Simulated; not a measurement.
## Run report: GeH4O3F2, nudged elastic band

System: GeH4O3F2.
Method: RKS B3LYP-D4/def2-SVP.

It belongs to a series of runs on one base structure; here: band between the two ends. Figures and captions count atoms from 1; the log counts them from 0 in places.

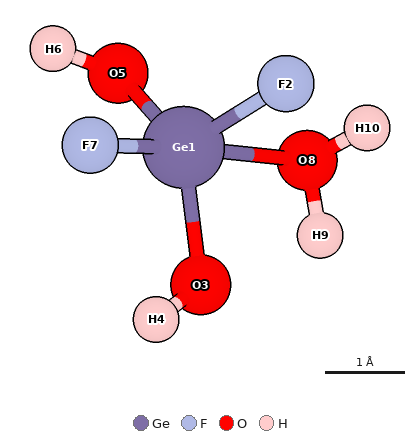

Figure 1. The structure as given in the input (ball-and-stick view, seen at a tilt; atoms are numbered from 1 in the order of the input). Sticks mark near contacts.

**Input**
```yaml
crystal:
  periodic: [false, false, false]
  atoms:
    - { symbol: Ge, position_ang: [0.009392, 0.078187, 0.125909] }
    - { symbol: F, position_ang: [-0.287054, -0.292096, 1.805251] }
    - { symbol: O, position_ang: [1.678381, -0.230656, -0.390865] }
    - { symbol: H, position_ang: [1.707449, -1.04652, -0.911303] }
    - { symbol: O, position_ang: [-0.973502, 1.367824, -0.55005] }
    - { symbol: H, position_ang: [-1.68124, 0.96125, -1.072802] }
    - { symbol: F, position_ang: [-0.76354, -1.321549, -0.603928] }
    - { symbol: O, position_ang: [1.116892, 1.737333, 1.086082] }
    - { symbol: H, position_ang: [2.030058, 1.482595, 0.867906] }
    - { symbol: H, position_ang: [1.006962, 1.550828, 2.032398] }
basis:
  gaussian: { orbitals: def2-SVP }
hamiltonian:
  xc: b3lyp
  dispersion: d4
neb:
  order_check: false
  images: 7
  f_tol: 0.03
  max_iterations: 60
  final_atoms:
    - { symbol: Ge, position_ang: [0.53542239, -0.04241735, -0.20696984] }
    - { symbol: F, position_ang: [-1.07758827, 1.89410601, 1.79089742] }
    - { symbol: O, position_ang: [1.79140483, -0.09000446, -1.42487214] }
    - { symbol: H, position_ang: [1.64295945, -0.76211095, -2.10485303] }
    - { symbol: O, position_ang: [-0.93373033, 0.75111084, -0.68689485] }
    - { symbol: H, position_ang: [-1.29728399, 1.24781078, 0.076179] }
    - { symbol: F, position_ang: [0.24038, -1.67837712, 0.29039683] }
    - { symbol: O, position_ang: [1.15651747, 0.84731309, 1.20877661] }
    - { symbol: H, position_ang: [1.94606888, 0.48001515, 1.62892239] }
    - { symbol: H, position_ang: [-0.16035243, 1.63975001, 1.81701561] }
  initial_path:
    images:
      - { positions_ang: [[0.009392, 0.078187, 0.125909], [-0.287054, -0.292096, 1.805251], [1.678381, -0.230656, -0.390865], [1.707449, -1.04652, -0.911303], [-0.973502, 1.367824, -0.55005], [-1.68124, 0.96125, -1.072802], [-0.76354, -1.321549, -0.603928], [1.116892, 1.737333, 1.086082], [2.030058, 1.482595, 0.867906], [1.006962, 1.550828, 2.032398]] }
      - { positions_ang: [[0.00621809, 0.05784648, 0.09726334], [-0.21622602, -0.20636338, 1.86409018], [1.67525378, -0.18097957, -0.43743772], [1.77428934, -1.03220774, -0.85056507], [-0.9365035, 1.38372502, -0.56669802], [-1.70719055, 1.02154088, -1.01290973], [-0.77396115, -1.33671754, -0.58088137], [1.11141386, 1.71356078, 0.96973695], [1.98986081, 1.4463152, 0.94922456], [0.92064333, 1.42047587, 1.95677488]] }
      - { positions_ang: [[0.00304417, 0.03750597, 0.06861769], [-0.14539803, -0.12063077, 1.92292936], [1.67212656, -0.13130315, -0.48401044], [1.84112968, -1.01789547, -0.78982714], [-0.899505, 1.39962603, -0.58334605], [-1.73314109, 1.08183176, -0.95301746], [-0.7843823, -1.35188608, -0.55783474], [1.10593572, 1.68978857, 0.8533919], [1.94966363, 1.41003541, 1.03054313], [0.83432466, 1.29012374, 1.88115176]] }
      - { positions_ang: [[-0.00012974, 0.01716545, 0.03997203], [-0.07457005, -0.03489815, 1.98176854], [1.66899935, -0.08162672, -0.53058317], [1.90797003, -1.00358321, -0.72908921], [-0.8625065, 1.41552705, -0.59999407], [-1.75909164, 1.14212264, -0.89312519], [-0.79480346, -1.36705463, -0.53478811], [1.10045757, 1.66601635, 0.73704685], [1.90946644, 1.37375561, 1.11186169], [0.74800599, 1.1597716, 1.80552864]] }
      - { positions_ang: [[-0.00330365, -0.00317507, 0.01132637], [-0.00374206, 0.05083446, 2.04060772], [1.66587213, -0.03195029, -0.57715589], [1.97481037, -0.98927094, -0.66835128], [-0.825508, 1.43142806, -0.6166421], [-1.78504218, 1.20241352, -0.83323292], [-0.80522461, -1.38222317, -0.51174148], [1.09497943, 1.64224414, 0.6207018], [1.86926926, 1.33747582, 1.19318025], [0.66168732, 1.02941947, 1.72990552]] }
      - { positions_ang: [[0.13137786, -0.01298564, -0.04324768], [-0.27220362, 0.51165235, 1.97818014], [1.69725531, -0.04646384, -0.78908495], [1.89184764, -0.93248094, -1.02747672], [-0.85256358, 1.26134876, -0.63420529], [-1.66310264, 1.21376284, -0.60587994], [-0.54382346, -1.45626165, -0.3112069], [1.11036394, 1.44351138, 0.7677205], [1.88846916, 1.12311065, 1.30211579], [0.45617738, 1.18200211, 1.75168304]] }
      - { positions_ang: [[0.26605937, -0.02279621, -0.09782173], [-0.54066517, 0.97247024, 1.91575257], [1.72863848, -0.06097738, -1.00101401], [1.80888491, -0.87569095, -1.38660216], [-0.87961917, 1.09126945, -0.65176847], [-1.54116309, 1.22511215, -0.37852696], [-0.2824223, -1.53030014, -0.11067232], [1.12574845, 1.24477861, 0.91473921], [1.90766907, 0.90874548, 1.41105132], [0.25066745, 1.33458474, 1.77346056]] }
      - { positions_ang: [[0.40074088, -0.03260678, -0.15239578], [-0.80912672, 1.43328812, 1.85332499], [1.76002166, -0.07549092, -1.21294308], [1.72592218, -0.81890095, -1.7457276], [-0.90667475, 0.92119015, -0.66933166], [-1.41922354, 1.23646146, -0.15117398], [-0.02102115, -1.60433863, 0.08986226], [1.14113296, 1.04604585, 1.06175791], [1.92686897, 0.69438032, 1.51998686], [0.04515751, 1.48716738, 1.79523809]] }
      - { positions_ang: [[0.53542239, -0.04241735, -0.20696984], [-1.07758827, 1.89410601, 1.79089742], [1.79140483, -0.09000446, -1.42487214], [1.64295945, -0.76211095, -2.10485303], [-0.93373033, 0.75111084, -0.68689485], [-1.29728399, 1.24781078, 0.076179], [0.24038, -1.67837712, 0.29039683], [1.15651747, 0.84731309, 1.20877661], [1.94606888, 0.48001515, 1.62892239], [-0.16035243, 1.63975001, 1.81701561]] }
```

Run on 4 threads of Arm Neoverse V1, 24 GiB of memory available, shared host.

Run as:
```bash
dft run input.yaml --threads 4 --pin off --max-ram 5120MiB --backend cpu --events-out ev --progress --plain --runs-dir out
```

**The program's output**
```
Engine: dft, aarch64-unknown-linux-gnu
Functional definition: B3LYP
  parameter a0 = 0.2
  parameter ax = 0.72
  parameter ac = 0.81
  exchange = (1 - a0 - ax)*slater_x + ax*b88_x + a0*exact_x
  correlation = (1 - ac)*vwn_rpa_c + ac*lyp_c
1251 factors; integrals over basis functions are off by at most 5.2e-4 eV
mean field evaluation 1: about -68133.7034 eV, gradient 9.0e1 eV
mean field evaluation 2: about -68113.5934 eV, gradient 1.4e2 eV
mean field evaluation 4: about -68146.6940 eV, gradient 5.9e0 eV
mean field evaluation 8: about -68146.7661 eV, gradient 7.8e-2 eV
mean field -68146.76609058 eV, -2504.3474622917 hartree, gradient 6.3e-5 eV, S^2 0.000000; 0 other end points of the search recorded, 0 dependent functions left out
the calculation of the forces begins
reference -68146.76630726 eV, -2504.3474702546 hartree; 39, 39 occupied and 83, 83 virtual orbitals, 1251 factors
1253 factors; integrals over basis functions are off by at most 1.4e-3 eV
mean field evaluation 16: about -68133.2732 eV, gradient 9.1e1 eV
mean field evaluation 32: about -68146.5199 eV, gradient 7.1e-6 eV
mean field -68146.51993767 eV, -2504.3384163390 hartree, gradient 7.0e-6 eV, S^2 0.000000; 0 other end points of the search recorded, 0 dependent functions left out
[... from here on the field's lines of each further geometry are left out, up to the last ...]
NEB iter   1: max|band force component| = 2.751e1 eV/Å  barrier→ = 6.1008 eV  barrier← = 5.8537 eV  Δτ_max = 0.2000 Å  (247 SCF iters)
NEB iter   2: max|band force component| = 3.848e0 eV/Å  barrier→ = 1.8027 eV  barrier← = 1.5555 eV  Δτ_max = 0.1964 Å  (217 SCF iters)
NEB iter   3: max|band force component| = 2.033e0 eV/Å  barrier→ = 1.1885 eV  barrier← = 0.9413 eV  Δτ_max = 0.2000 Å  (212 SCF iters)
NEB iter   4: max|band force component| = 1.652e0 eV/Å  barrier→ = 1.0590 eV  barrier← = 0.8118 eV  Δτ_max = 0.1946 Å  (207 SCF iters)
NEB iter   5: max|band force component| = 1.230e0 eV/Å  barrier→ = 0.9725 eV  barrier← = 0.7253 eV  Δτ_max = 0.1962 Å  (202 SCF iters)
NEB iter   6: max|band force component| = 8.727e-1 eV/Å  barrier→ = 0.9643 eV  barrier← = 0.7171 eV  Δτ_max = 0.1998 Å  (206 SCF iters)
NEB iter   7: max|band force component| = 5.256e-1 eV/Å  barrier→ = 0.9454 eV  barrier← = 0.6982 eV  Δτ_max = 0.1491 Å  (210 SCF iters)
NEB iter   8: max|band force component| = 5.192e-1 eV/Å  barrier→ = 0.9242 eV  barrier← = 0.6771 eV  Δτ_max = 0.0585 Å  (204 SCF iters)
NEB iter   9: max|band force component| = 3.009e-1 eV/Å  barrier→ = 0.8876 eV  barrier← = 0.6404 eV  CI = image 4  Δτ_max = 0.1209 Å  (205 SCF iters)
NEB iter  10: max|band force component| = 3.918e-1 eV/Å  barrier→ = 0.9383 eV  barrier← = 0.6911 eV  CI = image 4  Δτ_max = 0.0493 Å  (203 SCF iters)
NEB iter  11: max|band force component| = 9.676e-2 eV/Å  barrier→ = 0.9315 eV  barrier← = 0.6843 eV  CI = image 4  Δτ_max = 0.0597 Å  (197 SCF iters)
NEB iter  12: max|band force component| = 6.712e-2 eV/Å  barrier→ = 0.9276 eV  barrier← = 0.6805 eV  CI = image 4  Δτ_max = 0.0273 Å  (201 SCF iters)
NEB iter  13: max|band force component| = 6.092e-2 eV/Å  barrier→ = 0.9267 eV  barrier← = 0.6795 eV  CI = image 4  Δτ_max = 0.0304 Å  (192 SCF iters)
NEB iter  14: max|band force component| = 4.799e-2 eV/Å  barrier→ = 0.9260 eV  barrier← = 0.6788 eV  CI = image 4  Δτ_max = 0.0299 Å  (201 SCF iters)
NEB iter  15: max|band force component| = 3.031e-2 eV/Å  barrier→ = 0.9253 eV  barrier← = 0.6781 eV  CI = image 4  Δτ_max = 0.0396 Å  (202 SCF iters)
NEB iter  16: max|band force component| = 4.727e-2 eV/Å  barrier→ = 0.9250 eV  barrier← = 0.6778 eV  CI = image 4  Δτ_max = 0.0199 Å  (199 SCF iters)
NEB iter  17: max|band force component| = 3.566e-2 eV/Å  barrier→ = 0.9248 eV  barrier← = 0.6776 eV  CI = image 4  Δτ_max = 0.0199 Å  (194 SCF iters)
the calculation of the forces begins
reference -68146.50917190 eV, -2504.3380207043 hartree; 39, 39 occupied and 83, 83 virtual orbitals, 1253 factors
1252 factors; integrals over basis functions are off by at most 1.4e-3 eV
mean field evaluation 1088: about -68145.8421 eV, gradient 4.8e-3 eV
mean field -68145.84208274 eV, -2504.3135056300 hartree, gradient 1.0e-5 eV, S^2 0.000000; 1 other end points of the search recorded, 0 dependent functions left out
the calculation of the forces begins
reference -68145.84229588 eV, -2504.3135134626 hartree; 39, 39 occupied and 83, 83 virtual orbitals, 1252 factors
NEB iter  18: max|band force component| = 1.349e-2 eV/Å  barrier→ = 0.9246 eV  barrier← = 0.6774 eV  CI = image 4  Δτ_max = 0.0000 Å  (384 SCF iters)
```

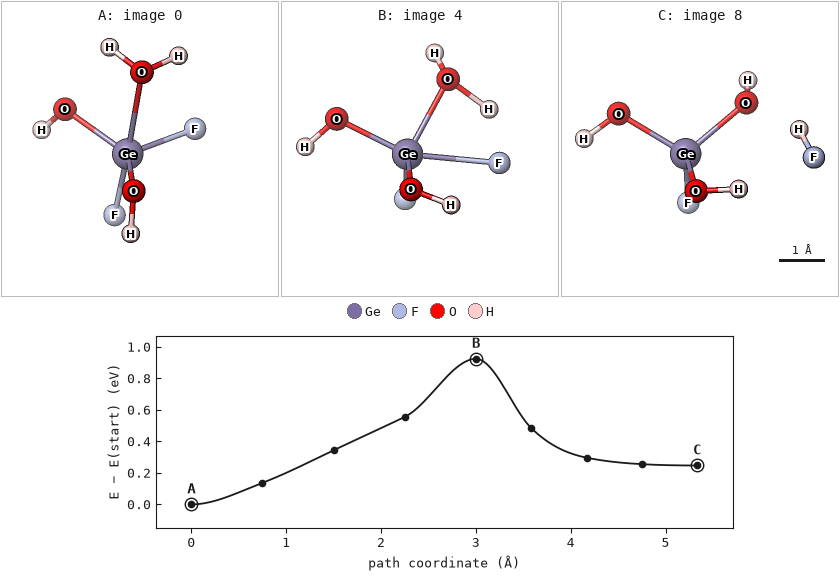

Figure 2. Images of the last band (counted from 0; ball-and-stick, seen at a tilt) above the energy along the path; the line is a cubic interpolation that uses the forces. The highest image is number 4, 0.925 eV above the start and 0.677 eV above the end (the climbing image); the end lies 0.247 eV above the start. The path is 5.33 Å long. The band converged in 18 iterations.

```
Total energy: -68146.15161281 eV, -2504.3248806501 hartree
Atom 0 at     0.284003     0.187068    -0.032361 Å, force    -0.004108     0.001832     0.003741 eV/Å
Atom 1 at    -0.849649     0.753957     1.598503 Å, force     0.005269     0.000420    -0.004487 eV/Å
Atom 2 at     1.731875    -0.042226    -1.024383 Å, force    -0.002621    -0.001427     0.002605 eV/Å
Atom 3 at     1.649722    -0.806688    -1.610727 Å, force     0.001272     0.003305    -0.003224 eV/Å
Atom 4 at    -0.894193     0.989581    -1.047951 Å, force     0.000925    -0.003539     0.003923 eV/Å
Atom 5 at    -1.658873     1.234056    -0.504536 Å, force    -0.001066     0.000980    -0.004478 eV/Å
Atom 6 at    -0.036015    -1.446147     0.466037 Å, force     0.000453     0.001171     0.000884 eV/Å
Atom 7 at     1.242066     1.285385     1.208199 Å, force    -0.002659    -0.006404     0.004850 eV/Å
Atom 8 at     2.094373     0.946009     1.520276 Å, force     0.001827     0.001470    -0.001702 eV/Å
Atom 9 at     0.280490     1.186201     1.815542 Å, force     0.000708     0.002193    -0.002111 eV/Å
Dipole moment:     0.335435     0.086108     0.216787 e Å
this run last wrote the band of iteration 18 to [file]
```

**The last band as extended XYZ (Å, eV, eV/Å)**
```
10
Properties=species:S:1:pos:R:3:forces:R:3 image=0 energy=-68147.07602
Ge    0.0094    0.0782    0.1259   -0.0031  -0.0012  -0.0165
F    -0.2871   -0.2921    1.8053   -0.0004   0.0050   0.0168
O     1.6784   -0.2307   -0.3909    0.0031  -0.0069  -0.0059
H     1.7074   -1.0465   -0.9113    0.0053  -0.0060  -0.0027
O    -0.9735    1.3678   -0.5501   -0.0075   0.0057  -0.0025
H    -1.6812    0.9613   -1.0728    0.0066  -0.0042   0.0061
F    -0.7635   -1.3215   -0.6039    0.0004   0.0014  -0.0069
O     1.1169    1.7373    1.0861    0.0083  -0.0004   0.0060
H     2.0301    1.4826    0.8679   -0.0121   0.0017  -0.0028
H     1.0070    1.5508    2.0324   -0.0005   0.0050   0.0082
10
Properties=species:S:1:pos:R:3:forces:R:3 image=1 energy=-68146.93881
Ge    0.0272    0.0537    0.0527   -0.0063  -0.0050   0.0064
F    -0.4995   -0.0589    1.7208    0.0744  -0.0919   0.0348
O     1.7025   -0.1787   -0.4732    0.0068  -0.0375   0.0596
H     1.7407   -0.9578   -1.0481    0.0116  -0.0376   0.0607
O    -0.8849    1.2483   -0.8486    0.0161   0.0604   0.0578
H    -1.8371    1.1088   -0.7502   -0.0121  -0.0417  -0.0414
F    -0.5993   -1.5090   -0.4324   -0.0768   0.0403  -0.1043
O     1.1848    1.6966    1.1125   -0.0175   0.0414  -0.0172
H     2.0915    1.3581    1.0249   -0.0170   0.0461  -0.0500
H     0.9179    1.5261    2.0301    0.0210   0.0256  -0.0062
10
Properties=species:S:1:pos:R:3:forces:R:3 image=2 energy=-68146.73220
Ge    0.0451    0.0678    0.0297   -0.0262  -0.0259   0.0040
F    -0.7337    0.2226    1.6105    0.0493  -0.1145   0.0405
O     1.6854   -0.0756   -0.6418    0.0083  -0.0313   0.0817
H     1.7095   -0.8541   -1.2188    0.0263  -0.0375   0.0888
O    -0.9212    1.0738   -1.0311    0.0140   0.0369   0.0250
H    -1.7915    1.2416   -0.6427   -0.0122   0.0095  -0.0133
F    -0.3763   -1.6248   -0.1223   -0.0920  -0.0144  -0.1488
O     1.2381    1.5737    1.1690   -0.0161   0.0673  -0.0153
H     2.1395    1.2130    1.1862   -0.0101   0.0667  -0.0845
H     0.8488    1.4490    2.0499    0.0588   0.0431   0.0218
10
Properties=species:S:1:pos:R:3:forces:R:3 image=3 energy=-68146.52016
Ge    0.1048    0.1291    0.0163   -0.0870  -0.0235   0.0247
F    -0.8653    0.5162    1.4976   -0.0083  -0.1072  -0.0516
O     1.6702   -0.0095   -0.8307   -0.0231   0.0150   0.0917
H     1.6513   -0.7742   -1.4254    0.0013   0.0129   0.0841
O    -0.9383    0.9883   -1.1049   -0.0145   0.0013  -0.0254
H    -1.7484    1.2317   -0.6327   -0.0364   0.0058  -0.0635
F    -0.1629   -1.5822    0.2467   -0.0623  -0.0606  -0.1022
O     1.2811    1.4054    1.2163    0.0198   0.0490   0.0075
H     2.1575    1.0378    1.4089    0.0265   0.0364  -0.0470
H     0.6938    1.3445    1.9965    0.1839   0.0708   0.0817
10
Properties=species:S:1:pos:R:3:forces:R:3 image=4 energy=-68146.15140
Ge    0.2840    0.1871   -0.0324   -0.0041   0.0018   0.0037
F    -0.8496    0.7540    1.5985    0.0053   0.0004  -0.0045
O     1.7319   -0.0422   -1.0244   -0.0026  -0.0014   0.0026
H     1.6497   -0.8067   -1.6107    0.0013   0.0033  -0.0032
O    -0.8942    0.9896   -1.0480    0.0009  -0.0035   0.0039
H    -1.6589    1.2341   -0.5045   -0.0011   0.0010  -0.0045
F    -0.0360   -1.4461    0.4660    0.0005   0.0012   0.0009
O     1.2421    1.2854    1.2082   -0.0027  -0.0064   0.0049
H     2.0944    0.9460    1.5203    0.0018   0.0015  -0.0017
H     0.2805    1.1862    1.8155    0.0007   0.0022  -0.0021
10
Properties=species:S:1:pos:R:3:forces:R:3 image=5 energy=-68146.59105
Ge    0.4444    0.1966   -0.1117    0.1931   0.0050  -0.0902
F    -0.9681    0.8993    1.8252   -0.1520   0.1736   0.2424
O     1.8019   -0.0897   -1.1778    0.1009  -0.0563  -0.1516
H     1.6659   -0.8645   -1.7370    0.0457  -0.0710  -0.1215
O    -0.8477    0.9956   -0.9756    0.0662  -0.0019   0.0598
H    -1.5910    1.2129   -0.3921    0.0857  -0.0351   0.0972
F    -0.0123   -1.3693    0.4802    0.0295   0.0878   0.0190
O     1.2472    1.2057    1.1559   -0.0044  -0.0787  -0.0582
H     2.1426    0.9235    1.3897    0.0364  -0.0161  -0.1292
H    -0.0390    1.1770    1.9319   -0.4010  -0.0072   0.1322
10
Properties=species:S:1:pos:R:3:forces:R:3 image=6 energy=-68146.77932
Ge    0.5279    0.1345   -0.1996    0.0217  -0.0159  -0.0166
F    -1.1329    1.1842    1.9261   -0.0448   0.0596   0.0203
O     1.8188   -0.1473   -1.3465    0.0120  -0.0063  -0.0354
H     1.6741   -0.9383   -1.8839    0.0156  -0.0067  -0.0370
O    -0.8331    0.9877   -0.8737    0.0026  -0.0157   0.0223
H    -1.4260    1.2522   -0.1480    0.0349  -0.0025   0.0501
F     0.0535   -1.4096    0.4310    0.0261  -0.0064  -0.0095
O     1.2292    1.0964    1.1308   -0.0153  -0.0330   0.0083
H     2.1202    0.8291    1.3966   -0.0084  -0.0045  -0.0043
H    -0.1879    1.2983    1.9558   -0.0443   0.0313   0.0019
10
Properties=species:S:1:pos:R:3:forces:R:3 image=7 energy=-68146.82044
Ge    0.5427    0.0508   -0.2259    0.0020  -0.0049  -0.0026
F    -1.1475    1.5549    1.8906   -0.0012   0.0178  -0.0012
O     1.7994   -0.1378   -1.4284    0.0010   0.0031  -0.0037
H     1.6674   -0.9098   -1.9967    0.0024   0.0051  -0.0078
O    -0.8645    0.9116   -0.7744   -0.0043  -0.0083   0.0066
H    -1.3260    1.2778    0.0064    0.0039  -0.0020   0.0078
F     0.1388   -1.5360    0.3485    0.0083  -0.0080  -0.0034
O     1.2042    0.9691    1.1539   -0.0057  -0.0067   0.0041
H     2.0277    0.6266    1.5280   -0.0044  -0.0080   0.0052
H    -0.1984    1.4801    1.8867   -0.0020   0.0120  -0.0051
10
Properties=species:S:1:pos:R:3:forces:R:3 image=8 energy=-68146.82883
Ge    0.5354   -0.0424   -0.2070   -0.0025  -0.0106   0.0016
F    -1.0776    1.8941    1.7909   -0.0075   0.0029  -0.0007
O     1.7914   -0.0900   -1.4249   -0.0034  -0.0008  -0.0016
H     1.6430   -0.7621   -2.1049    0.0012   0.0011  -0.0015
O    -0.9337    0.7511   -0.6869    0.0096   0.0003   0.0040
H    -1.2973    1.2478    0.0762   -0.0059  -0.0010  -0.0025
F     0.2404   -1.6784    0.2904    0.0017   0.0093  -0.0013
O     1.1565    0.8473    1.2088    0.0051  -0.0001  -0.0057
H     1.9461    0.4800    1.6289   -0.0033  -0.0007   0.0026
H    -0.1604    1.6398    1.8170    0.0051  -0.0004   0.0051
```

**Key numbers**

- outcome: converged
- highest image above the start: 0.925 eV
- highest image above the end: 0.677 eV
- wall time: 5.5 min (CPU time 20 min)
- peak memory: 0.34 GiB

**Remarks**

Whether the highest image is a saddle point, and of what order, was not checked.
